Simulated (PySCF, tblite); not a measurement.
# SiH₄O₂: bond homolysis, EPR parameters, part 2 of 4

tblite 0.8.0 and PySCF 2.14.0. Atoms count from 0. The steps go on from the part before.

## 11. Single point (SiH₃O₂ radical, O[SiH]O): B3LYP-D3(BJ)/def2-TZVP

Geometry: PBE0-D3(BJ)/def2-SVP.

Job settings and geometry (Å):

```
{"job": {"kind": "sp", "xc": "B3LYP", "basis": "def2-TZVP", "d3": "d3bj", "grid": 2}, "charge": 0, "multiplicity": 2}
O     -1.235797     0.683256     0.235862
Si    -0.038528    -0.452492    -0.005560
O      1.446402     0.230252    -0.323857
H     -1.439454     1.257480    -0.509230
H     -0.020245    -1.226750     1.279388
H      1.872943     0.720542     0.387968
```

What it wrote:

```text
coarse grid: 5656 points
cycle   1  E = -441.6912852060  dE =  3.274e-01  |g| = 7.603e-01  |ddm| = 1.406e+00
cycle   2  E = -441.1845126549  dE =  5.068e-01  |g| = 1.373e+00  |ddm| = 1.133e+00
cycle   3  E = -441.8909176074  dE = -7.064e-01  |g| = 7.789e-02  |ddm| = 8.226e-01
cycle   4  E = -441.8924444161  dE = -1.527e-03  |g| = 6.193e-02  |ddm| = 8.764e-02
cycle   5  E = -441.8937185498  dE = -1.274e-03  |g| = 1.508e-02  |ddm| = 3.664e-02
cycle   6  E = -441.8938090952  dE = -9.055e-05  |g| = 1.881e-03  |ddm| = 1.061e-02
cycle   7  E = -441.8938113469  dE = -2.252e-06  |g| = 6.819e-04  |ddm| = 3.905e-03
final grid: 50464 points
cycle   8  E = -441.8901393456  dE = -2.262e-05  |g| = 1.440e-03  |ddm| = 7.590e-03
cycle   9  E = -441.8901390917  dE =  2.539e-07  |g| = 1.753e-03  |ddm| = 2.464e-03
cycle  10  E = -441.8901401062  dE = -1.014e-06  |g| = 4.243e-04  |ddm| = 1.150e-03
cycle  11  E = -441.8901401686  dE = -6.241e-08  |g| = 1.174e-04  |ddm| = 3.239e-04
cycle  12  E = -441.8901401734  dE = -4.796e-09  |g| = 4.047e-05  |ddm| = 1.002e-04
converged SCF energy = -441.8901401734
```

Wall time 4.8 s (1 thread of Intel Xeon at 2.70GHz, shared host).

## 12. Geometry optimisation with GFN2-xTB

This step treats HO radical, labelled `[OH]` (the label fixes atoms and charge, not where charge and spin sit).

Job settings and geometry (Å):

```
{"job": {"kind": "relax", "xc": "GFN2-xTB", "basis": "xTB"}, "charge": 0, "multiplicity": 2}
O     -1.156200     0.743400     0.448800
H     -1.508300     1.332500    -0.268500
```

What it wrote:

```text
step      E/eV     max force
  0    -120.48432    1.172
  1    -120.50185    0.184
  2    -120.50222    0.022
  3    -120.50222    0.000
```

Step by step:

```
step  energy from step 0 (eV)  largest force (eV/Å)
   0                   0.0000                1.1720
   1                  -0.0175                0.1838
   2                  -0.0179                0.0221
   3                  -0.0179                0.0000
```

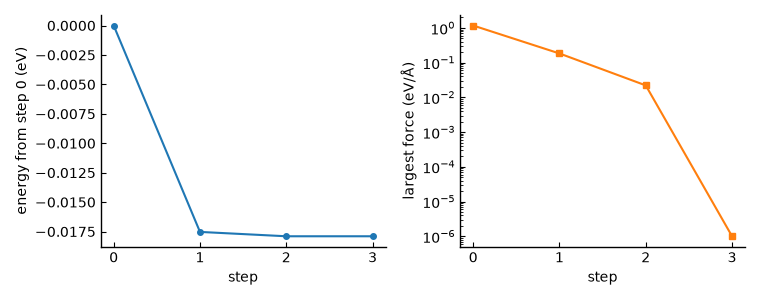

Energy and largest force along the relaxation.

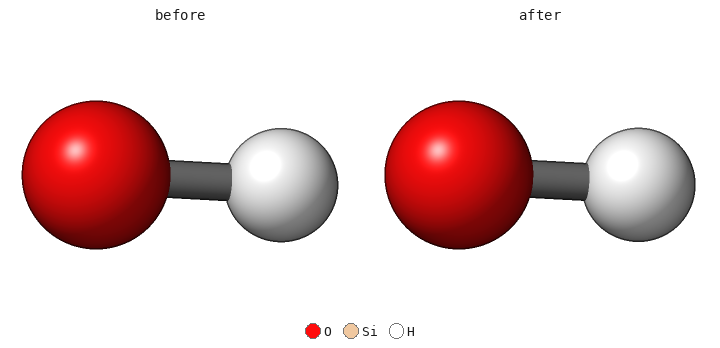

Before and after, at one scale.

The bond:

| bond | before (Å) | after (Å) | change (Å) |
| --- | --- | --- | --- |
| O0–H1 | 0.993 | 0.963 | -0.029 |

The end geometry stands in the next job.

## 13. Infrared spectrum with GFN2-xTB

Job settings and geometry (Å):

```
{"job": {"kind": "ir", "xc": "GFN2-xTB", "basis": "xTB"}, "charge": 0, "multiplicity": 2}
O     -1.161394     0.752096     0.438135
H     -1.503124     1.323747    -0.257885
```

What it wrote:

```text
mode    cm-1     km/mol
  1    3576.2     39.29
ZPE 21.391  H(298)-E 30.067  G(298)-E -24.742 kJ/mol  S 183.83 J/(mol K)
```

The strongest bands and the atoms that carry them (share of the mass-weighted mode):

```
cm⁻¹  km/mol    atoms
3576    39.3  H1 94 %
```

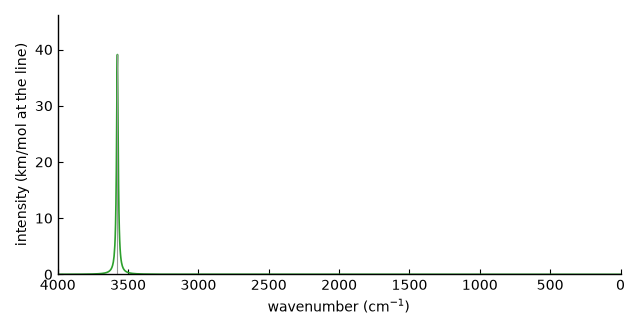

The infrared spectrum from these modes, unscaled. Lines are broadened to a width of 14 cm⁻¹ (Lorentzian).

## 14. Geometry optimisation at PBE0-D3(BJ)/def2-SVP

This step treats HO radical, labelled `[OH]` (the label fixes atoms and charge, not where charge and spin sit).

Job settings and geometry (Å):

```
{"job": {"xc": "PBE0", "basis": "def2-SVP", "d3": "d3bj", "grid": 1, "kind": "geom"}, "charge": 0, "multiplicity": 2}
O     -1.161394     0.752096     0.438135
H     -1.503124     1.323747    -0.257885
```

What it wrote:

```text
step   0  E = -75.58764056  max force = 0.009466
step   1  E = -75.58779593  max force = 0.001358
step   2  E = -75.58779997  max force = 0.000100
optimisation converged
```

It took 0.68 s on 1 thread of Intel Xeon at 2.70GHz, shared host.

Step by step:

```
step  energy from step 0 (eV)  largest force component (eV/Å)
   0                   0.0000                          0.4868
   1                  -0.0042                          0.0698
   2                  -0.0043                          0.0051
```

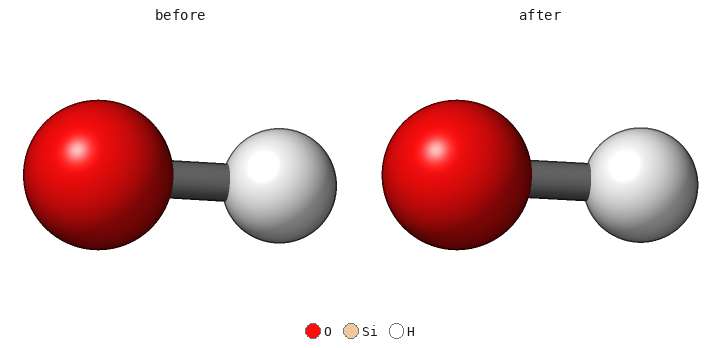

Before and after, at one scale.

The bond:

```
 bond  before (Å)  after (Å)  change (Å)
O0–H1       0.963      0.977      +0.013
```

The final coordinates are the input of the step that follows.

| at the end point | value |
| --- | --- |
| point group (found at 0.08 Å tolerance) | Cinfv |
| rotational constants (GHz, main isotopes) | 559.0, 559.0 |
| dipole moment (D) | 1.74 |
| ⟨S²⟩ | 0.752 |

## 15. Harmonic vibrations (HO radical): PBE0-D3(BJ)/def2-SVP

Job settings and geometry (Å):

```
{"job": {"xc": "PBE0", "basis": "def2-SVP", "d3": "d3bj", "grid": 2, "kind": "hessian"}, "charge": 0, "multiplicity": 2}
O     -1.162897     0.746963     0.443802
H     -1.501483     1.328875    -0.263554
```

What it wrote:

```text
coarse grid: 1712 points
cycle   1  E = -75.5505932730  dE = -1.200e-01  |g| = 2.258e-01  |ddm| = 8.831e-01
cycle   2  E = -75.5543152256  dE = -3.722e-03  |g| = 2.136e-01  |ddm| = 3.350e-01
cycle   3  E = -75.5720805719  dE = -1.777e-02  |g| = 1.606e-02  |ddm| = 1.663e-01
cycle   4  E = -75.5721949474  dE = -1.144e-04  |g| = 3.481e-03  |ddm| = 1.288e-02
cycle   5  E = -75.5722023693  dE = -7.422e-06  |g| = 7.062e-04  |ddm| = 3.447e-03
final grid: 16584 points
cycle   6  E = -75.5878082770  dE = -7.463e-06  |g| = 1.635e-03  |ddm| = 5.174e-03
cycle   7  E = -75.5878085431  dE = -2.662e-07  |g| = 1.595e-03  |ddm| = 2.400e-03
cycle   8  E = -75.5878095425  dE = -9.993e-07  |g| = 1.469e-04  |ddm| = 1.170e-03
cycle   9  E = -75.5878095739  dE = -3.139e-08  |g| = 2.598e-05  |ddm| = 3.129e-04
cycle  10  E = -75.5878095750  dE = -1.137e-09  |g| = 5.298e-06  |ddm| = 6.441e-05
cycle  11  E = -75.5878095751  dE = -3.962e-11  |g| = 1.759e-06  |ddm| = 1.059e-05
converged SCF energy = -75.5878095751

mode    cm-1
  1    3751.8
ZPE 22.441  H(298)-E 31.117  G(298)-E -23.759 kJ/mol  S 184.06 J/(mol K)
```

Wall time 2 s (1 thread of Intel Xeon at 2.70GHz, shared host).

Zero-point energy 22.44 kJ/mol (xTB gave 21.39).

## 16. Geometry optimisation with GFN2-xTB

This step treats SiH₃O radical, labelled `O[SiH2]` (the label fixes atoms and charge, not where charge and spin sit).

Job settings and geometry (Å):

```
{"job": {"kind": "relax", "xc": "GFN2-xTB", "basis": "xTB"}, "charge": 0, "multiplicity": 2}
Si    -0.071400    -0.430700     0.001000
O      1.358500     0.198500    -0.523300
H     -0.561500    -1.210000    -1.159200
H      0.065400    -1.242900     1.207900
H      1.900000     0.628400     0.177400
```

What it wrote:

```text
step      E/eV     max force
  0    -198.66713    1.424
  1    -198.69989    0.611
  2    -198.70699    0.312
  3    -198.71163    0.231
  4    -198.71374    0.213
  5    -198.71724    0.196
  6    -198.71879    0.186
  7    -198.71987    0.098
  8    -198.72022    0.080
  9    -198.72059    0.075
 10    -198.72109    0.109
 11    -198.72166    0.105
 12    -198.72201    0.054
 13    -198.72210    0.020
 14    -198.72213    0.020
 15    -198.72216    0.027
 16    -198.72225    0.042
 17    -198.72239    0.055
 18    -198.72257    0.047
 19    -198.72266    0.023
 20    -198.72269    0.015
 21    -198.72271    0.016
 22    -198.72275    0.026
 23    -198.72283    0.038
 24    -198.72293    0.041
 25    -198.72302    0.029
 26    -198.72307    0.012
 27    -198.72308    0.008
```

Step by step:

```csv
step,energy from step 0 (eV),largest force (eV/Å)
0,0.0000,1.4236
1,-0.0328,0.6114
2,-0.0399,0.3116
3,-0.0445,0.2309
4,-0.0466,0.2129
5,-0.0501,0.1957
6,-0.0517,0.1862
7,-0.0527,0.0976
8,-0.0531,0.0798
9,-0.0535,0.0754
10,-0.0540,0.1094
11,-0.0545,0.1047
12,-0.0549,0.0544
13,-0.0550,0.0202
14,-0.0550,0.0203
15,-0.0550,0.0268
16,-0.0551,0.0420
17,-0.0553,0.0552
18,-0.0554,0.0475
19,-0.0555,0.0230
20,-0.0556,0.0149
21,-0.0556,0.0159
22,-0.0556,0.0259
23,-0.0557,0.0381
24,-0.0558,0.0412
25,-0.0559,0.0289
26,-0.0559,0.0117
27,-0.0560,0.0081
```

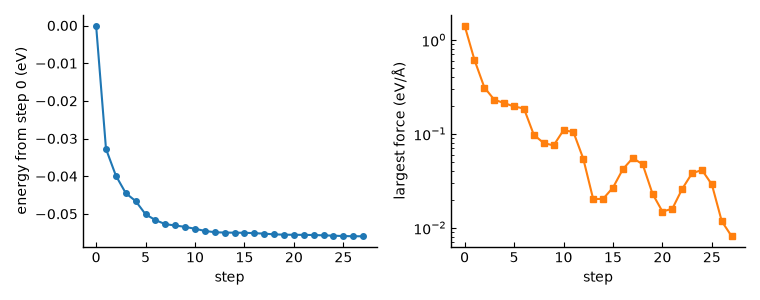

Energy and largest force along the relaxation.

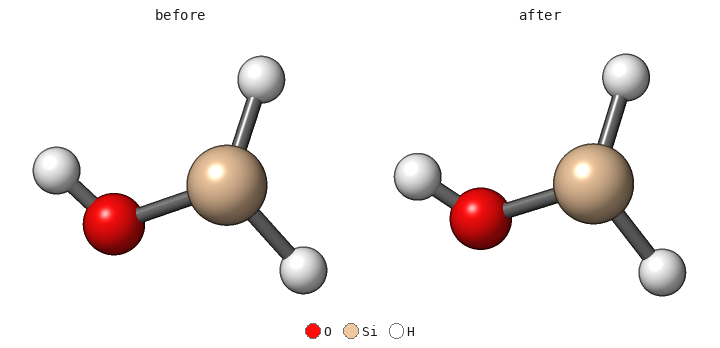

Before and after, at one scale.

Close pairs (by a distance rule), those that changed most:

```csv
bond,before (Å),after (Å),change (Å)
Si0–H2,1.481,1.448,-0.033
O1–H4,0.984,0.952,-0.033
Si0–O1,1.648,1.639,-0.009
Si0–H3,1.461,1.458,-0.003
```

The final coordinates are the input of the step that follows.

## 17. Harmonic vibrations with GFN2-xTB

Job settings and geometry (Å):

```
{"job": {"kind": "ir", "xc": "GFN2-xTB", "basis": "xTB"}, "charge": 0, "multiplicity": 2}
Si    -0.088774    -0.466767     0.013329
O      1.355959     0.141687    -0.464572
H     -0.531131    -1.154239    -1.182087
H      0.053217    -1.252993     1.233265
H      1.901760     0.675529     0.103908
```

What it wrote:

```text
mode    cm-1     km/mol
  1     221.7    106.82
  2     563.2     38.62
  3     634.2    101.23
  4     719.7    111.92
  5     782.7    290.03
  6     865.6    169.05
  7    2273.3    378.86
  8    2374.0    350.22
  9    3695.4     13.67
ZPE 72.552  H(298)-E 85.359  G(298)-E 7.420 kJ/mol  S 261.41 J/(mol K)
```

The strongest bands and the atoms that carry them (share of the mass-weighted mode):

```
cm⁻¹  km/mol                       atoms
 222   106.8                     H4 78 %
 563    38.6   H2 55 %, H3 26 %, H4 12 %
 634   101.2            H3 60 %, H2 26 %
 720   111.9            H3 52 %, H2 44 %
 783   290.0            H4 69 %, O1 17 %
 866   169.1  O1 53 %, Si0 36 %, H4 10 %
2273   378.9                     H3 97 %
2374   350.2                     H2 97 %
```

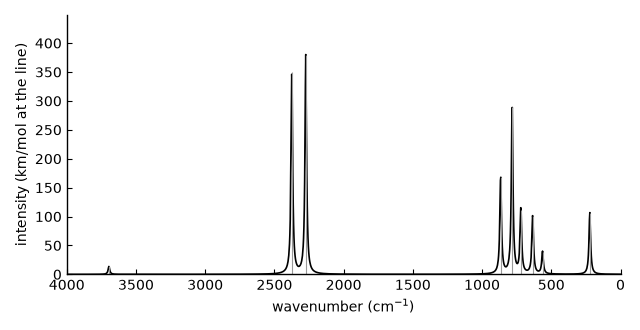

The infrared spectrum from these modes, unscaled. Lines are broadened to a width of 14 cm⁻¹ (Lorentzian).

## 18. Relaxing the molecule at PBE0-D3(BJ)/def2-SVP

This step treats SiH3O radical, labelled `O[SiH2]` (the label fixes atoms and charge, not where charge and spin sit).

Job settings and geometry (Å):

```
{"job": {"xc": "PBE0", "basis": "def2-SVP", "d3": "d3bj", "grid": 1, "kind": "geom"}, "charge": 0, "multiplicity": 2}
Si    -0.088774    -0.466767     0.013329
O      1.355959     0.141687    -0.464572
H     -0.531131    -1.154239    -1.182087
H      0.053217    -1.252993     1.233265
H      1.901760     0.675529     0.103908
```

What it wrote:

```text
step   0  E = -366.13513701  max force = 0.017985
step   1  E = -366.13853595  max force = 0.002700
step   2  E = -366.13874630  max force = 0.000545
step   3  E = -366.13874932  max force = 0.000059
optimisation converged
```

It took 4 s on 1 thread of Intel Xeon at 2.70GHz, shared host.

Relaxation path:

```csv
step,energy from step 0 (eV),largest force component (eV/Å)
0,0.0000,0.9248
1,-0.0925,0.1388
2,-0.0982,0.0280
3,-0.0983,0.0030
```

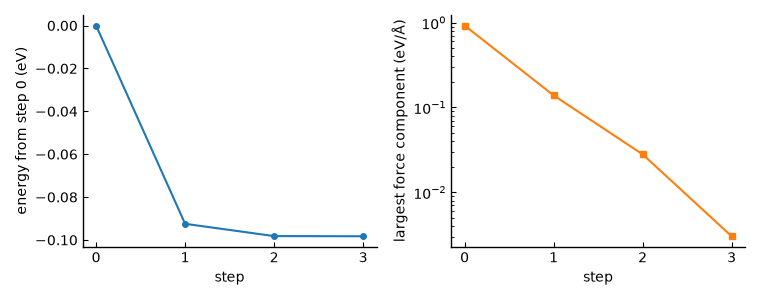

Energy and largest force along the relaxation.

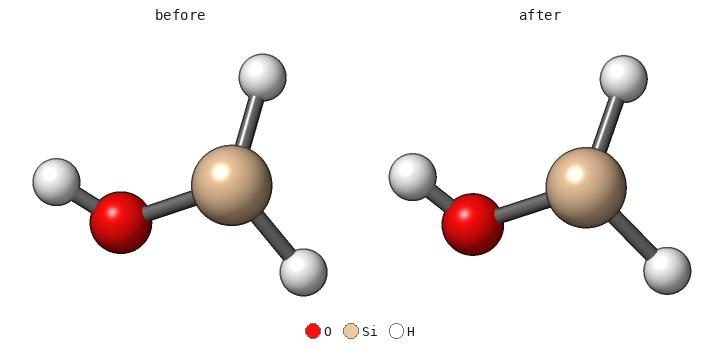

The geometry before (left) and after (right).

Distances of close pairs at the start and the end, largest changes first:

| bond | before (Å) | after (Å) | change (Å) |
| --- | --- | --- | --- |
| Si0–H3 | 1.458 | 1.506 | +0.047 |
| Si0–H2 | 1.448 | 1.494 | +0.046 |
| Si0–O1 | 1.639 | 1.671 | +0.032 |
| O1–H4 | 0.952 | 0.962 | +0.010 |

The next job starts from the end point, and lists it.

```
                         at the end point                  value
  point group (found at 0.08 Å tolerance)                     C1
rotational constants (GHz, main isotopes)  110.2, 14.772, 13.718
                        dipole moment (D)                   1.41
                                     ⟨S²⟩                  0.752
```

## 19. Harmonic vibrations (SiH₃O radical): PBE0-D3(BJ)/def2-SVP

Job settings and geometry (Å):

```
{"job": {"xc": "PBE0", "basis": "def2-SVP", "d3": "d3bj", "grid": 2, "kind": "hessian"}, "charge": 0, "multiplicity": 2}
Si    -0.073269    -0.425266    -0.011781
O      1.405311     0.192496    -0.484794
H     -0.574246    -1.221996    -1.172348
H      0.049713    -1.307767     1.201993
H      1.882271     0.707481     0.172950
```

What it wrote:

```text
coarse grid: 4576 points
cycle   1  E = -365.9993870757  dE =  3.357e-02  |g| = 4.760e-01  |ddm| = 1.496e+00
cycle   2  E = -365.7789703689  dE =  2.204e-01  |g| = 8.640e-01  |ddm| = 1.033e+00
cycle   3  E = -366.0871208273  dE = -3.082e-01  |g| = 4.353e-02  |ddm| = 7.591e-01
cycle   4  E = -366.0881789619  dE = -1.058e-03  |g| = 8.423e-03  |ddm| = 5.955e-02
cycle   5  E = -366.0882262553  dE = -4.729e-05  |g| = 1.388e-03  |ddm| = 1.151e-02
cycle   6  E = -366.0882288916  dE = -2.636e-06  |g| = 5.039e-04  |ddm| = 3.581e-03
final grid: 39256 points
cycle   7  E = -366.1387525395  dE = -6.304e-06  |g| = 2.349e-03  |ddm| = 6.497e-03
cycle   8  E = -366.1387494191  dE =  3.120e-06  |g| = 3.707e-03  |ddm| = 4.424e-03
cycle   9  E = -366.1387546700  dE = -5.251e-06  |g| = 1.052e-04  |ddm| = 2.666e-03
cycle  10  E = -366.1387546768  dE = -6.840e-09  |g| = 2.827e-05  |ddm| = 1.805e-04
cycle  11  E = -366.1387546775  dE = -7.056e-10  |g| = 5.467e-06  |ddm| = 5.724e-05
cycle  12  E = -366.1387546776  dE = -5.593e-11  |g| = 2.032e-06  |ddm| = 1.705e-05
converged SCF energy = -366.1387546776

mode    cm-1
  1     287.3
  2     678.3
  3     773.5
  4     842.5
  5     888.8
  6     923.4
  7    2148.6
  8    2226.1
  9    3929.7
ZPE 75.952  H(298)-E 88.015  G(298)-E 11.193 kJ/mol  S 257.66 J/(mol K)
```

Wall time 37 s (1 thread of Intel Xeon at 2.70GHz, shared host); peak memory 0.73 GiB.

Zero-point energy 75.95 kJ/mol (xTB gave 72.55).

## 20. Single point (HO radical): B3LYP-D3(BJ)/def2-TZVP

Geometry: PBE0-D3(BJ)/def2-SVP.

Job settings and geometry (Å):

```
{"job": {"kind": "sp", "xc": "B3LYP", "basis": "def2-TZVP", "d3": "d3bj", "grid": 2}, "charge": 0, "multiplicity": 2}
O     -1.162897     0.746963     0.443802
H     -1.501483     1.328875    -0.263554
```

What it wrote:

```text
coarse grid: 1712 points
cycle   1  E = -75.7449084675  dE = -9.575e-02  |g| = 2.433e-01  |ddm| = 6.375e-01
cycle   2  E = -75.7382518653  dE =  6.657e-03  |g| = 2.899e-01  |ddm| = 3.214e-01
cycle   3  E = -75.7682813755  dE = -3.003e-02  |g| = 2.277e-02  |ddm| = 1.731e-01
cycle   4  E = -75.7684655116  dE = -1.841e-04  |g| = 4.999e-03  |ddm| = 1.257e-02
cycle   5  E = -75.7684773050  dE = -1.179e-05  |g| = 7.864e-04  |ddm| = 3.639e-03
cycle   6  E = -75.7684780136  dE = -7.086e-07  |g| = 2.021e-04  |ddm| = 1.050e-03
final grid: 16584 points
cycle   7  E = -75.7683937758  dE = -1.031e-05  |g| = 7.168e-04  |ddm| = 2.661e-03
cycle   8  E = -75.7683938695  dE = -9.372e-08  |g| = 5.707e-04  |ddm| = 6.301e-04
cycle   9  E = -75.7683939743  dE = -1.047e-07  |g| = 1.876e-04  |ddm| = 3.781e-04
cycle  10  E = -75.7683939886  dE = -1.436e-08  |g| = 2.986e-05  |ddm| = 1.151e-04
cycle  11  E = -75.7683939897  dE = -1.054e-09  |g| = 8.888e-06  |ddm| = 4.428e-05
converged SCF energy = -75.7683939897
```

It took 0.39 s on 1 thread of Intel Xeon at 2.70GHz, shared host.

## 21. Single point (SiH3O radical): B3LYP-D3(BJ)/def2-TZVP

Geometry: PBE0-D3(BJ)/def2-SVP.

Job settings and geometry (Å):

```
{"job": {"kind": "sp", "xc": "B3LYP", "basis": "def2-TZVP", "d3": "d3bj", "grid": 2}, "charge": 0, "multiplicity": 2}
Si    -0.073269    -0.425266    -0.011781
O      1.405311     0.192496    -0.484794
H     -0.574246    -1.221996    -1.172348
H      0.049713    -1.307767     1.201993
H      1.882271     0.707481     0.172950
```

What it wrote:

```text
coarse grid: 4576 points
cycle   1  E = -366.4684919672  dE =  5.962e-02  |g| = 5.511e-01  |ddm| = 1.198e+00
cycle   2  E = -366.0539518616  dE =  4.145e-01  |g| = 1.142e+00  |ddm| = 8.903e-01
cycle   3  E = -366.5749373751  dE = -5.210e-01  |g| = 6.392e-02  |ddm| = 6.994e-01
cycle   4  E = -366.5771464367  dE = -2.209e-03  |g| = 1.452e-02  |ddm| = 6.711e-02
cycle   5  E = -366.5772634887  dE = -1.171e-04  |g| = 2.750e-03  |ddm| = 1.371e-02
cycle   6  E = -366.5772689973  dE = -5.509e-06  |g| = 8.204e-04  |ddm| = 4.143e-03
final grid: 39256 points
cycle   7  E = -366.5740046827  dE = -1.210e-05  |g| = 1.258e-03  |ddm| = 5.464e-03
cycle   8  E = -366.5740040937  dE =  5.890e-07  |g| = 1.895e-03  |ddm| = 2.121e-03
cycle   9  E = -366.5740053301  dE = -1.236e-06  |g| = 2.589e-04  |ddm| = 1.069e-03
cycle  10  E = -366.5740053585  dE = -2.840e-08  |g| = 7.365e-05  |ddm| = 2.639e-04
cycle  11  E = -366.5740053608  dE = -2.304e-09  |g| = 1.036e-05  |ddm| = 6.890e-05
converged SCF energy = -366.5740053608
```

Run time: 2.3 s. Hardware: 1 thread of Intel Xeon at 2.70GHz, shared host.

(Part 2 of 4 ends here.)
